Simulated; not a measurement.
SiH4O3: molecular dynamics (part 1 of 2)

SiH4O3, computed with RKS PBE0-D4/def2-SVP.

One setting was made poor on purpose. It belongs to a series of runs on one base structure; here: dynamics from the start.

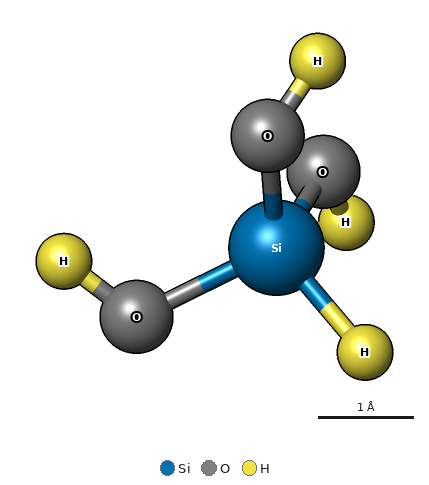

The input geometry (ball-and-stick view, seen at a tilt). Bond lengths as drawn: H–O 0.96 Å, H–Si 1.48 Å and O–Si 1.65 to 1.66 Å.

**Input file**
```yaml
crystal:
  periodic: [false, false, false]
  atoms:
    - { symbol: Si, position_ang: [-0.170192, -0.065061, 0.123599] }
    - { symbol: O, position_ang: [0.027565, -0.054238, 1.76028] }
    - { symbol: H, position_ang: [-0.721683, 0.263789, 2.27418] }
    - { symbol: H, position_ang: [1.202946, -0.18794, -0.418023] }
    - { symbol: O, position_ang: [-0.952426, 1.318388, -0.325305] }
    - { symbol: H, position_ang: [-1.566257, 1.221319, -1.059404] }
    - { symbol: O, position_ang: [-1.137768, -1.289148, -0.439791] }
    - { symbol: H, position_ang: [-0.792484, -2.18491, -0.392334] }
basis:
  gaussian: { orbitals: def2-SVP }
hamiltonian:
  xc: pbe0
  dispersion: d4
md:
  timestep: 2.0
  n_steps: 40
  ensemble: nvt_langevin
  temperature: 500.0
  initial_velocities: maxwell_boltzmann
  seed: 663510
  friction: 0.02
```

Run as:
```bash
dft run input.yaml --threads 1 --pin off --max-ram 2048MiB --backend cpu --events-out ev --progress --plain --runs-dir out
```

**Log**
```
Engine: dft, aarch64-unknown-linux-gnu
Functional definition: PBE0
  parameter a = 0.25
  parameter kappa = 0.804
  parameter beta = 0.06672455060314922
  exchange = (1 - a)*pbe_x(kappa = kappa, mu = beta*pi^2/3) + a*exact_x
  correlation = pbe_c(beta = beta)
807 factors; integrals over basis functions are off by at most 4.3e-4 eV
mean field evaluation 1: about -14061.2900 eV, gradient 7.3e1 eV
mean field evaluation 2: about -14052.1844 eV, gradient 1.0e2 eV
mean field evaluation 4: about -14070.3065 eV, gradient 1.0e0 eV
mean field evaluation 8: about -14070.3076 eV, gradient 1.3e-2 eV
mean field -14070.30763685 eV, -517.0742684571 hartree, gradient 2.8e-5 eV, S^2 0.000000; 0 other end points of the search recorded, 0 dependent functions left out
the calculation of the forces begins
reference -14070.30765843 eV, -517.0742692503 hartree; 21, 21 occupied and 59, 59 virtual orbitals, 807 factors
md step     0: t =     0.00 fs  T =   437.5 K  F+E_penalty+E_count = -14070.41663043 eV  E_kin = 0.452410 eV  (23 SCF iters)
these checks for a lower state are left out or cut short: starts, cluster_reference, orbital_swaps, neighbouring_geometries, increment
807 factors; integrals over basis functions are off by at most 4.3e-4 eV
mean field evaluation 16: about -14069.7141 eV, gradient 1.6e-1 eV
mean field -14069.71404398 eV, -517.0524543216 hartree, gradient 1.7e-5 eV, S^2 0.000000; 0 other end points of the search recorded, 0 dependent functions left out
[... from here on the field's lines of each further geometry are left out, up to the last ...]
md step     1: t =     2.00 fs  T =   297.2 K  F+E_penalty+E_count = -14069.82279555 eV  E_kin = 0.307305 eV  (27 SCF iters, 5 dispersion substeps)
md step     2: t =     4.00 fs  T =   594.0 K  F+E_penalty+E_count = -14069.80595238 eV  E_kin = 0.614200 eV  (29 SCF iters, 5 dispersion substeps)
md step     3: t =     6.00 fs  T =   153.0 K  F+E_penalty+E_count = -14069.21344074 eV  E_kin = 0.158223 eV  (25 SCF iters, 5 dispersion substeps)
md step     4: t =     8.00 fs  T =   850.3 K  F+E_penalty+E_count = -14070.11798823 eV  E_kin = 0.879269 eV  (27 SCF iters, 5 dispersion substeps)
md step     5: t =    10.00 fs  T =   434.2 K  F+E_penalty+E_count = -14068.75323386 eV  E_kin = 0.448977 eV  (29 SCF iters, 5 dispersion substeps)
md step     6: t =    12.00 fs  T =  1819.5 K  F+E_penalty+E_count = -14068.83656485 eV  E_kin = 1.881505 eV  (30 SCF iters, 5 dispersion substeps)
md step     7: t =    14.00 fs  T =   441.9 K  F+E_penalty+E_count = -14067.32456311 eV  E_kin = 0.456959 eV  (30 SCF iters, 9 dispersion substeps)
md step     8: t =    16.00 fs  T =   459.2 K  F+E_penalty+E_count = -14067.40698847 eV  E_kin = 0.474810 eV  (27 SCF iters, 9 dispersion substeps)
md step     9: t =    18.00 fs  T =  1621.8 K  F+E_penalty+E_count = -14068.55880578 eV  E_kin = 1.677123 eV  (29 SCF iters, 9 dispersion substeps)
md step    10: t =    20.00 fs  T =  1361.7 K  F+E_penalty+E_count = -14069.81411734 eV  E_kin = 1.408064 eV  (28 SCF iters, 9 dispersion substeps)
md step    11: t =    22.00 fs  T =  2907.5 K  F+E_penalty+E_count = -14067.37264569 eV  E_kin = 3.006602 eV  (27 SCF iters, 9 dispersion substeps)
md step    12: t =    24.00 fs  T = 10436.6 K  F+E_penalty+E_count = -14066.00767967 eV  E_kin = 10.792278 eV  (37 SCF iters, 11 dispersion substeps)
md step    13: t =    26.00 fs  T =  7445.8 K  F+E_penalty+E_count = -14063.37336288 eV  E_kin = 7.699523 eV  (38 SCF iters, 23 dispersion substeps)
md step    14: t =    28.00 fs  T =  5663.1 K  F+E_penalty+E_count = -14062.45800622 eV  E_kin = 5.856071 eV  (45 SCF iters, 23 dispersion substeps)
md step    15: t =    30.00 fs  T =  5162.6 K  F+E_penalty+E_count = -14062.20286359 eV  E_kin = 5.338588 eV  (62 SCF iters, 23 dispersion substeps)
md step    16: t =    32.00 fs  T =  5073.4 K  F+E_penalty+E_count = -14061.99567720 eV  E_kin = 5.246289 eV  (67 SCF iters, 23 dispersion substeps)
md step    17: t =    34.00 fs  T =  4654.9 K  F+E_penalty+E_count = -14061.90227831 eV  E_kin = 4.813582 eV  (45 SCF iters, 23 dispersion substeps)
md step    18: t =    36.00 fs  T =  4216.2 K  F+E_penalty+E_count = -14061.93216533 eV  E_kin = 4.359918 eV  (45 SCF iters, 23 dispersion substeps)
md step    19: t =    38.00 fs  T =  3937.4 K  F+E_penalty+E_count = -14062.00791892 eV  E_kin = 4.071574 eV  (44 SCF iters, 23 dispersion substeps)
md step    20: t =    40.00 fs  T =  3597.8 K  F+E_penalty+E_count = -14061.92339601 eV  E_kin = 3.720413 eV  (42 SCF iters, 23 dispersion substeps)
md step    21: t =    42.00 fs  T =  3231.2 K  F+E_penalty+E_count = -14061.85861086 eV  E_kin = 3.341370 eV  (44 SCF iters, 23 dispersion substeps)
md step    22: t =    44.00 fs  T =  2715.3 K  F+E_penalty+E_count = -14061.80901602 eV  E_kin = 2.807819 eV  (41 SCF iters, 23 dispersion substeps)
md step    23: t =    46.00 fs  T =  2545.1 K  F+E_penalty+E_count = -14061.77595917 eV  E_kin = 2.631818 eV  (40 SCF iters, 23 dispersion substeps)
md step    24: t =    48.00 fs  T =  2263.1 K  F+E_penalty+E_count = -14061.64174045 eV  E_kin = 2.340243 eV  (38 SCF iters, 23 dispersion substeps)
md step    25: t =    50.00 fs  T =  2044.5 K  F+E_penalty+E_count = -14061.59982707 eV  E_kin = 2.114179 eV  (39 SCF iters, 23 dispersion substeps)
md step    26: t =    52.00 fs  T =  1959.5 K  F+E_penalty+E_count = -14061.64486158 eV  E_kin = 2.026252 eV  (38 SCF iters, 23 dispersion substeps)
md step    27: t =    54.00 fs  T =  1953.9 K  F+E_penalty+E_count = -14061.65487106 eV  E_kin = 2.020532 eV  (39 SCF iters, 23 dispersion substeps)
md step    28: t =    56.00 fs  T =  1723.4 K  F+E_penalty+E_count = -14061.63506990 eV  E_kin = 1.782144 eV  (33 SCF iters, 23 dispersion substeps)
md step    29: t =    58.00 fs  T =  1709.1 K  F+E_penalty+E_count = -14061.63541078 eV  E_kin = 1.767329 eV  (37 SCF iters, 23 dispersion substeps)
md step    30: t =    60.00 fs  T =  1507.1 K  F+E_penalty+E_count = -14061.58421269 eV  E_kin = 1.558493 eV  (34 SCF iters, 23 dispersion substeps)
md step    31: t =    62.00 fs  T =  1278.2 K  F+E_penalty+E_count = -14061.51306629 eV  E_kin = 1.321797 eV  (34 SCF iters, 23 dispersion substeps)
md step    32: t =    64.00 fs  T =  1216.1 K  F+E_penalty+E_count = -14061.49083689 eV  E_kin = 1.257555 eV  (34 SCF iters, 23 dispersion substeps)
md step    33: t =    66.00 fs  T =  1102.5 K  F+E_penalty+E_count = -14061.48396879 eV  E_kin = 1.140119 eV  (34 SCF iters, 21 dispersion substeps)
md step    34: t =    68.00 fs  T =  1053.6 K  F+E_penalty+E_count = -14061.52188923 eV  E_kin = 1.089529 eV  (41 SCF iters, 21 dispersion substeps)
md step    35: t =    70.00 fs  T =  1028.1 K  F+E_penalty+E_count = -14061.55769461 eV  E_kin = 1.063096 eV  (40 SCF iters, 21 dispersion substeps)
md step    36: t =    72.00 fs  T =  1033.9 K  F+E_penalty+E_count = -14061.63292960 eV  E_kin = 1.069111 eV  (40 SCF iters, 21 dispersion substeps)
md step    37: t =    74.00 fs  T =   939.4 K  F+E_penalty+E_count = -14061.66493325 eV  E_kin = 0.971387 eV  (39 SCF iters, 21 dispersion substeps)
md step    38: t =    76.00 fs  T =   999.0 K  F+E_penalty+E_count = -14061.67595206 eV  E_kin = 1.033044 eV  (39 SCF iters, 21 dispersion substeps)
md step    39: t =    78.00 fs  T =   982.0 K  F+E_penalty+E_count = -14061.63994300 eV  E_kin = 1.015472 eV  (39 SCF iters, 21 dispersion substeps)
the calculation of the forces begins
reference -14061.48189720 eV, -516.7499285072 hartree; 21, 21 occupied and 59, 59 virtual orbitals, 801 factors
801 factors; integrals over basis functions are off by at most 4.4e-4 eV
mean field evaluation 320: about -14053.0344 eV, gradient 2.2e1 eV
mean field -14061.48186219 eV, -516.7499272207 hartree, gradient 2.0e-5 eV, S^2 0.000000; 3 other end points of the search recorded, 0 dependent functions left out
the calculation of the forces begins
reference -14061.48189720 eV, -516.7499285072 hartree; 21, 21 occupied and 59, 59 virtual orbitals, 801 factors
md step    40: t =    80.00 fs  T =   849.2 K  F+E_penalty+E_count = -14061.57898091 eV  E_kin = 0.878115 eV  (60 SCF iters, 21 dispersion substeps)
```

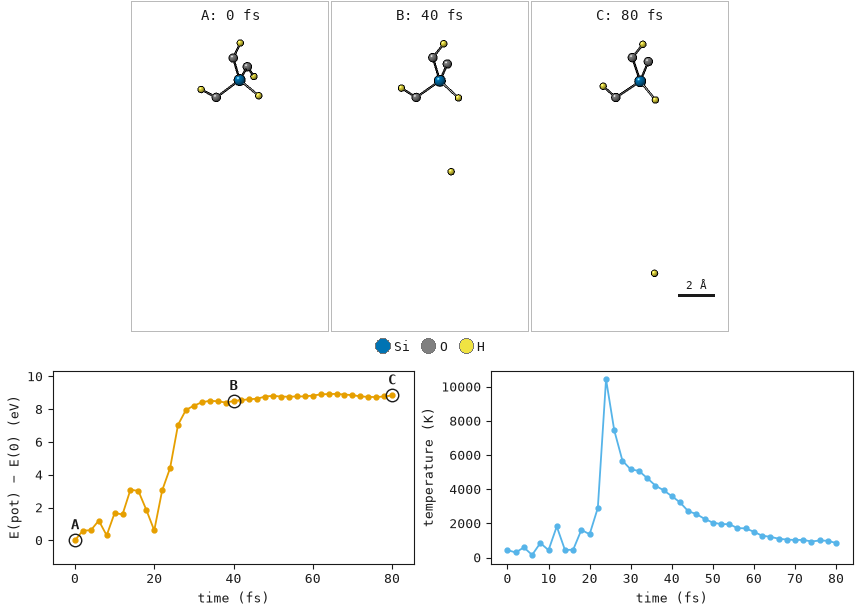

Frames of the molecular dynamics (ball-and-stick, seen at a tilt) above the curves, on which the letters mark them. The trajectory kept here has 41 frames over 80 fs. The temperature starts at 438 K, ranges from 153 to 10437 K and averages 1702 K over the second half. The potential energy ends 8.838 eV above its first value. After an unweighted best fit of the last frame on the first, the root-mean-square displacement is 3.65 Å, and H8 has moved furthest (9.34 Å).

```
Total energy: -14061.57901592 eV, -516.7534975543 hartree
Atom 0 at     0.053905    -0.065508     0.358180 Å, force    -0.829387     0.787711    -0.702773 eV/Å
Atom 1 at     0.058447    -0.114373     2.013167 Å, force    -0.661602    -0.286102    -0.483967 eV/Å
Atom 2 at    -0.794333     0.249631     2.267653 Å, force    -0.261527     0.061311     0.666113 eV/Å
Atom 3 at     1.531974    -0.203902     0.228253 Å, force    -0.269949    -0.219923    -0.808356 eV/Å
Atom 4 at    -0.625872     1.498785     0.045246 Å, force     0.611202    -0.661236     0.450911 eV/Å
Atom 5 at    -0.906091     1.629057    -0.861970 Å, force    -0.122022     0.054283    -0.389274 eV/Å
Atom 6 at    -1.109369    -0.731420    -0.663835 Å, force     1.538266     0.255664     1.272035 eV/Å
Atom 7 at     5.157569   -10.443683     5.327199 Å, force    -0.004980     0.008293    -0.004689 eV/Å
Dipole moment:     0.357452    -0.469521     0.249859 e Å
```

**Trajectory as extended XYZ (Å, eV, eV/Å), 41 frames, from step=0 to step=40**
```
8
Properties=species:S:1:pos:R:3:forces:R:3 step=0 time_fs=0.0 energy=-14070.41663 temperature=437.5
Si   -0.1702   -0.0651    0.1236    0.0183   0.0121  -0.0017
O     0.0276   -0.0542    1.7603   -0.0066   0.0032   0.0108
H    -0.7217    0.2638    2.2742    0.0033  -0.0068  -0.0086
H     1.2029   -0.1879   -0.4180    0.0018  -0.0070  -0.0013
O    -0.9524    1.3184   -0.3253   -0.0072  -0.0013  -0.0018
H    -1.5663    1.2213   -1.0594   -0.0006   0.0019   0.0025
O    -1.1378   -1.2891   -0.4398   -0.0124  -0.0104  -0.0040
H    -0.7925   -2.1849   -0.3923    0.0034   0.0083   0.0041
8
Properties=species:S:1:pos:R:3:forces:R:3 step=1 time_fs=2.0 energy=-14069.82280 temperature=297.2
Si   -0.1676   -0.0686    0.1288   -1.1466   0.2772  -0.2757
O     0.0138   -0.0563    1.7562    1.6291  -0.6626  -0.7821
H    -0.7265    0.2511    2.2222   -1.6734   0.7116   1.2155
H     1.1504   -0.2309   -0.4019    1.0209  -0.0267  -0.3645
O    -0.9425    1.3287   -0.3260   -1.2288  -0.3499  -1.5202
H    -1.5898    1.2437   -1.0955    1.4255   0.0913   1.6630
O    -1.1298   -1.2976   -0.4380   -3.1468   8.7127  -0.8978
H    -0.8349   -2.0858   -0.3424    3.1202  -8.7536   0.9619
8
Properties=species:S:1:pos:R:3:forces:R:3 step=2 time_fs=4.0 energy=-14069.80595 temperature=594.0
Si   -0.1692   -0.0715    0.1348   -1.0832   0.4655  -0.4682
O     0.0080   -0.0585    1.7511   -0.7516   0.4014   1.2227
H    -0.7914    0.2642    2.2176    0.7451  -0.2760  -0.2639
H     1.1353   -0.2691   -0.3829    1.3675   0.0406  -0.4842
O    -0.9336    1.3363   -0.3276   -0.2071  -0.3667  -0.3641
H    -1.5458    1.2750   -1.0841    0.4757  -0.0406   0.5388
O    -1.1283   -1.2826   -0.4375    1.1017  -5.1236   0.5796
H    -0.7487   -2.3301   -0.2635   -1.6480   4.8994  -0.7608
8
Properties=species:S:1:pos:R:3:forces:R:3 step=3 time_fs=6.0 energy=-14069.21344 temperature=153.0
Si   -0.1714   -0.0720    0.1403   -0.2895   0.5939  -0.7503
O     0.0027   -0.0585    1.7523   -1.4363   0.6926   1.7497
H    -0.8230    0.2640    2.2114    1.4070  -0.5182  -0.5833
H     1.1590   -0.2994   -0.3732    0.8153   0.1835  -0.2760
O    -0.9267    1.3434   -0.3310    2.4131  -0.3935   3.0255
H    -1.4683    1.2992   -1.0576   -2.0949  -0.1862  -2.8443
O    -1.1221   -1.2763   -0.4349    1.0943  -6.0673   0.6959
H    -0.7114   -2.3982   -0.2191   -1.9090   5.6952  -1.0172
8
Properties=species:S:1:pos:R:3:forces:R:3 step=4 time_fs=8.0 energy=-14070.11799 temperature=850.3
Si   -0.1727   -0.0723    0.1454    0.5205   0.5000  -1.1054
O    -0.0057   -0.0598    1.7608   -0.0703   0.1136   0.7584
H    -0.8117    0.2416    2.1886   -0.0546   0.0669   0.3322
H     1.2042   -0.3273   -0.3671   -0.0535   0.3263   0.0308
O    -0.9124    1.3492   -0.3247   -0.2781  -0.4751  -0.6227
H    -1.4695    1.3196   -1.1330    0.6293  -0.0705   0.8501
O    -1.1148   -1.2837   -0.4314    0.6563  -4.0033   0.6246
H    -0.7416   -2.2533   -0.2032   -1.3498   3.5420  -0.8682
8
Properties=species:S:1:pos:R:3:forces:R:3 step=5 time_fs=10.0 energy=-14068.75323 temperature=434.2
Si   -0.1735   -0.0717    0.1490    1.1083   0.5524  -1.2693
O    -0.0135   -0.0633    1.7723    1.1334  -0.4001  -0.2694
H    -0.8092    0.2233    2.1712   -1.3703   0.5491   1.0852
H     1.2529   -0.3481   -0.3622   -0.8293   0.4250   0.2691
O    -0.8991    1.3539   -0.3172   -1.1875  -0.4038  -2.0702
H    -1.4559    1.3432   -1.1773    1.5394  -0.1114   2.3007
O    -1.1065   -1.3003   -0.4253   -7.4765  16.7592  -5.2457
H    -0.8052   -1.9835   -0.2020    7.0826 -17.3704   5.1995
8
Properties=species:S:1:pos:R:3:forces:R:3 step=6 time_fs=12.0 energy=-14068.83656 temperature=1819.5
Si   -0.1726   -0.0696    0.1500    1.7468   0.3138  -0.6767
O    -0.0198   -0.0661    1.7832   -0.5735   0.2730   0.4511
H    -0.8530    0.2289    2.1877    0.4010  -0.0905   0.1103
H     1.2752   -0.3542   -0.3565   -1.0253   0.5327   0.3497
O    -0.8901    1.3594   -0.3143    0.0312  -0.3903  -0.2135
H    -1.3945    1.3494   -1.1422    0.2416  -0.0457   0.3362
O    -1.1134   -1.2759   -0.4323    1.6873  -5.8684   1.7859
H    -0.5888   -2.3709    0.0051   -2.5092   5.2754  -2.1430
8
Properties=species:S:1:pos:R:3:forces:R:3 step=7 time_fs=14.0 energy=-14067.32456 temperature=441.9
Si   -0.1678   -0.0664    0.1490    1.5688   0.2733   0.1475
O    -0.0310   -0.0664    1.7961   -1.1412   0.4918   0.3992
H    -0.8797    0.2316    2.2029    1.0124  -0.3124  -0.2546
H     1.2521   -0.3387   -0.3459   -0.6044   0.4715   0.2270
O    -0.8790    1.3640   -0.3129    1.9613  -0.3939   3.1776
H    -1.3252    1.3503   -1.1014   -1.8148   0.0310  -3.2025
O    -1.1109   -1.2665   -0.4342    1.3380  -5.4400   1.6467
H    -0.4781   -2.5340    0.1339   -2.3201   4.8788  -2.1410
8
Properties=species:S:1:pos:R:3:forces:R:3 step=8 time_fs=16.0 energy=-14067.40699 temperature=459.2
Si   -0.1601   -0.0621    0.1482    0.2803   0.2761   0.9663
O    -0.0454   -0.0646    1.8131   -0.0222   0.0842  -0.5956
H    -0.8762    0.2168    2.2051   -0.0960   0.0712   0.2622
H     1.1933   -0.2991   -0.3246    0.6495   0.2059  -0.1650
O    -0.8642    1.3673   -0.3068   -0.6857  -0.1534  -1.3717
H    -1.3321    1.3644   -1.1833    0.7268  -0.0048   1.3363
O    -1.1032   -1.2724   -0.4313    1.5356  -5.2035   1.8676
H    -0.4530   -2.5145    0.1819   -2.3884   4.7244  -2.3001
8
Properties=species:S:1:pos:R:3:forces:R:3 step=9 time_fs=18.0 energy=-14068.55881 temperature=1621.8
Si   -0.1515   -0.0579    0.1501   -1.6323   0.5150   1.5715
O    -0.0611   -0.0625    1.8319    1.3120  -0.4023  -1.6694
H    -0.8721    0.2029    2.2151   -1.3902   0.4904   0.8382
H     1.1455   -0.2478   -0.3097    2.0869  -0.1022  -0.6054
O    -0.8546    1.3716   -0.3071   -1.0488  -0.1162  -2.1008
H    -1.3154    1.3754   -1.2112    1.0879  -0.0495   2.1243
O    -1.0949   -1.2895   -0.4286    2.3907  -5.0909   2.5647
H    -0.5111   -2.3240    0.1385   -2.8062   4.7557  -2.7230
8
Properties=species:S:1:pos:R:3:forces:R:3 step=10 time_fs=20.0 energy=-14069.81412 temperature=1361.7
Si   -0.1438   -0.0534    0.1556   -1.9759   1.1131   1.2869
O    -0.0747   -0.0607    1.8490    0.0571  -0.0800  -1.4035
H    -0.9046    0.2169    2.2498   -0.0405   0.0352   0.0747
H     1.1695   -0.1946   -0.3262    1.6155  -0.1895  -0.3765
O    -0.8509    1.3754   -0.3151    0.8448  -0.4081   1.5332
H    -1.2588    1.3829   -1.1557   -0.7381   0.0410  -1.4432
O    -1.0830   -1.3164   -0.4262   -2.5136   5.6367  -2.6278
H    -0.6620   -1.9542   -0.0091    2.7507  -6.1486   2.9560
8
Properties=species:S:1:pos:R:3:forces:R:3 step=11 time_fs=22.0 energy=-14067.37265 temperature=2907.5
Si   -0.1386   -0.0465    0.1615   -0.8507   1.1774   0.6402
O    -0.0874   -0.0571    1.8630   -1.0908   0.2920  -1.0044
H    -0.9350    0.2443    2.2856    1.2120  -0.4258  -0.6757
H     1.2469   -0.1440   -0.3575   -0.0007  -0.1783   0.2664
O    -0.8452    1.3779   -0.3201    1.2809  -0.4445   2.5618
H    -1.2396    1.3932   -1.1495   -1.1881   0.0650  -2.4223
O    -1.0759   -1.3313   -0.4321  -13.5078  21.1129 -14.3816
H    -0.6993   -1.8253   -0.0439   14.1452 -21.5986  15.0157
8
Properties=species:S:1:pos:R:3:forces:R:3 step=12 time_fs=24.0 energy=-14066.00768 temperature=10436.6
Si   -0.1346   -0.0370    0.1652    0.2045  -0.7420   0.5592
O    -0.1015   -0.0543    1.8736   -0.4521   0.2349  -1.2450
H    -0.9298    0.2531    2.2968    0.6644  -0.2352  -0.4609
H     1.3202   -0.1082   -0.3685   -0.9874  -0.0836   0.6308
O    -0.8367    1.3799   -0.3194   -1.0407   0.0796  -1.8320
H    -1.2681    1.4000   -1.2302    0.9426  -0.1082   1.9319
O    -1.0997   -1.2977   -0.4719    2.9377  -2.2800   2.8919
H    -0.2213   -2.5144    0.4847   -2.2690   3.1344  -2.4758
8
Properties=species:S:1:pos:R:3:forces:R:3 step=13 time_fs=26.0 energy=-14063.37336 temperature=7445.8
Si   -0.1284   -0.0308    0.1704    0.5265  -1.2937   0.4850
O    -0.1136   -0.0532    1.8805    0.6689  -0.1228  -1.9430
H    -0.9173    0.2465    2.2985   -0.4536   0.1628   0.0984
H     1.3641   -0.0812   -0.3622   -1.4447  -0.1090   0.7621
O    -0.8332    1.3823   -0.3224   -1.0844   0.1613  -1.7682
H    -1.2565    1.4002   -1.2337    0.8687  -0.0891   1.7947
O    -1.1155   -1.2699   -0.5055    1.8108  -0.0574   1.5991
H     0.1430   -3.0761    0.8914   -0.8923   1.3478  -1.0280
```

Time and hardware: the PBE0-D4/def2-SVP dynamics run behind this (8 atoms in its input) needed 2 min (wall time) on one thread of Arm Neoverse V1, with a peak memory of 0.16 GiB. The host was shared with other jobs. The program was a development build.
